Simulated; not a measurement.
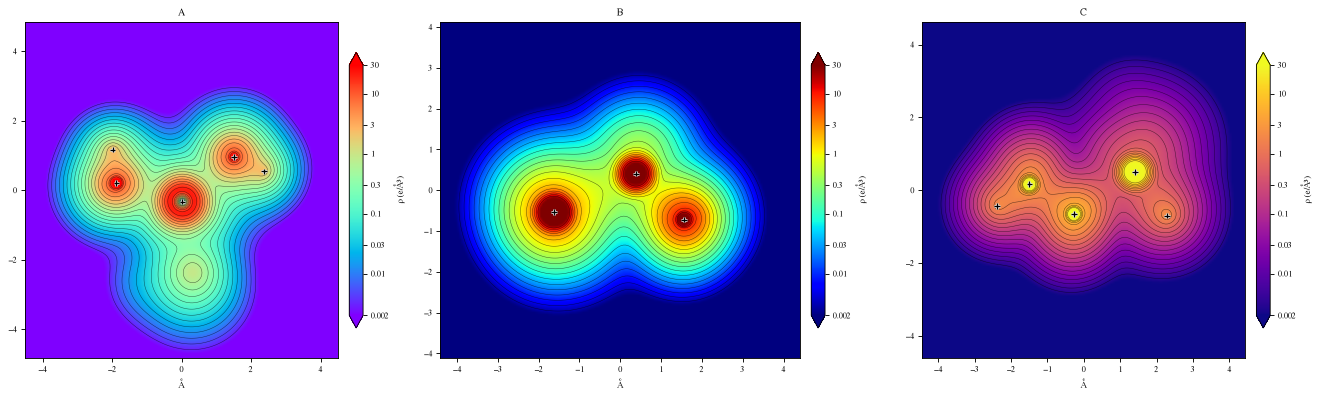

The electron density of 3 systems, each on a plane through atoms (crosses mark nuclei in the plane).

Theory: RKS PBE0-D4/def2-TZVPP.

System 1: C2H9NSi, the plane of atoms Si1, N2 and C3. The product side of a reaction path; geometry: PBE0-D4/def2-TZVP.

```yaml
atoms:
  - { symbol: Si, position_ang: [-1.2560, 0.3910, -0.0016] }
  - { symbol: N, position_ang: [0.7169, 0.7503, 0.3864] }
  - { symbol: C, position_ang: [1.4591, -0.4968, 0.6160] }
  - { symbol: C, position_ang: [-1.4851, -0.6177, -1.3678] }
  - { symbol: H, position_ang: [1.0582, 1.2071, -0.4554] }
  - { symbol: H, position_ang: [-1.4714, -0.1332, 1.3792] }
  - { symbol: H, position_ang: [-1.5531, 1.8517, -0.0776] }
  - { symbol: H, position_ang: [0.8397, 1.4015, 1.1588] }
  - { symbol: H, position_ang: [1.2227, -1.1736, -0.2069] }
  - { symbol: H, position_ang: [2.5356, -0.3286, 0.6715] }
  - { symbol: H, position_ang: [1.1104, -0.9458, 1.5456] }
  - { symbol: H, position_ang: [-1.6227, -0.2097, -2.3623] }
  - { symbol: H, position_ang: [-1.5542, -1.6961, -1.2860] }
```

System 2: BrH3OSi···H2, the plane of atoms Br2, Si1 and O5. The reactant side of a reaction path; geometry: PBE0-D4/def2-TZVP.

```json
{"atom": "Si", "x (Å)": "-0.2577", "y (Å)": "-0.6738", "z (Å)": "0.4496"}
{"atom": "Br", "x (Å)": "1.7852", "y (Å)": "-0.4083", "z (Å)": "-0.3908"}
{"atom": "H", "x (Å)": "-0.7206", "y (Å)": "-1.9941", "z (Å)": "-0.0356"}
{"atom": "H", "x (Å)": "-1.1053", "y (Å)": "0.4360", "z (Å)": "-0.0223"}
{"atom": "O", "x (Å)": "-0.2440", "y (Å)": "-0.5822", "z (Å)": "2.0798"}
{"atom": "H", "x (Å)": "0.3689", "y (Å)": "1.9824", "z (Å)": "-2.1652"}
{"atom": "H", "x (Å)": "-0.1253", "y (Å)": "2.4426", "z (Å)": "-2.4844"}
{"atom": "H", "x (Å)": "0.2989", "y (Å)": "-1.2027", "z (Å)": "2.5689"}
```

System 3: H5InO2S, the plane of atoms In1, O4 and H9. A transition-state structure; geometry: PBE0-D4/def2-TZVP; core potentials replace the inner electrons of In.

```yaml
atoms:
  - { symbol: In, position_ang: [0.1069, -0.4056, 0.2075] }
  - { symbol: S, position_ang: [-0.1024, 2.1170, -0.4612] }
  - { symbol: O, position_ang: [0.5630, -0.7953, 2.0925] }
  - { symbol: O, position_ang: [0.9035, -1.3692, -1.3219] }
  - { symbol: H, position_ang: [-1.3307, 1.0139, -0.3264] }
  - { symbol: H, position_ang: [-1.7449, 0.0291, -0.1212] }
  - { symbol: H, position_ang: [0.0812, 1.7738, -1.7489] }
  - { symbol: H, position_ang: [0.0591, -0.2683, 2.7168] }
  - { symbol: H, position_ang: [1.4642, -2.0954, -1.0374] }
```

**Which map belongs to which system?**

Panel A is system 3, H5InO2S: the plane holds In, O and H. In–O (1.98 Å): ρ at the midpoint is about 0.81 e/Å³. Panel B is system 2, BrH3OSi···H2: the plane holds Si, Br and O. Si–O (1.63 Å): ρ at the midpoint is about 1.2 e/Å³. Panel C is system 1, C2H9NSi: the plane holds Si, N, C and H. C–N (1.47 Å): ρ at the midpoint is about 1.9 e/Å³.

Run times: 3 timed runs behind this (PBE0-D4/def2-TZVPP; inputs of 8 to 13 atoms) needed 1.9 to 2.9 s of wall time each, on 4 threads of Arm Neoverse V2. Launch command: `dft run in.yaml --threads 4 --pin off --events-out ev --progress --plain --max-ram 9574MiB`. The hosts were shared, so the times are rough. The program was a development build.
